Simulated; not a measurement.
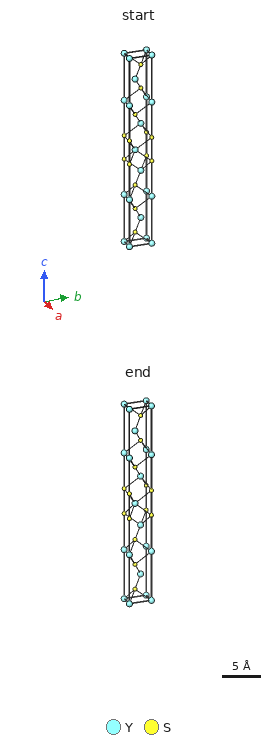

The structure of solid YS (a generated structure, set up in P-3m1) before (top) and after (bottom) a relaxation, at one scale.

The picture is a ball-and-stick view of the cell of the calculation, seen slightly off an axis.

Case: stacking ABABCBAC.

Theory: DFT PBE, scalar-relativistic, plane waves, PAW. Settings: plane-wave cutoff 420 eV; k-point mesh 12 × 12 × 2; occupations gaussian; smearing width 0.1 eV; no spin polarisation; cell and atoms relaxed; force threshold 0.01 eV/Å; at most 45 steps.

### Describe what moved and what it gained.

Over 4 accepted moves (5 points after the start) the energy falls by 12.2 meV per atom. The largest force component goes from 0.48 to 0.0098 eV/Å. Pressure: 0.68 GPa at the start and 0.00 GPa at the end. At 1 point the geometry stayed and the basis and grid were re-selected for the new cell (energy shift of less than 0.05 meV per atom at most each time). The largest moves relative to the cell, 0.063 Å, are those of S atoms. Largest moves by element: S 0.063 Å, Y 0.040 Å. The drawn cell changes as follows: a = b 3.911 → 3.860 Å (−1.3 %), c 25.528 → 26.378 Å (+3.3 %); the volume changes by +0.7 %. Among the contacts that change: S–Y 2.765 → 2.796 Å, S–Y 2.765 → 2.751 Å. Bond angles that change, for instance: S–Y–S 70.5° → 74.1°, Y–S–Y 90.0° → 92.7°, S–Y–S 90.0° → 87.4°. The space group stays P-3m1 (No. 164).

Cost: the PBE cell relaxation behind this (16 atoms in its input) took 6.9 min on one thread of Intel Xeon Platinum 8488C (Sapphire Rapids), with a peak memory of 1.1 GiB. Command: `dft run input.yaml --threads 1 --pin off --max-ram 2560MiB --backend cpu --events-out ev --progress --plain --runs-dir out`. The host was shared, so the time is rough. The program was a development build.
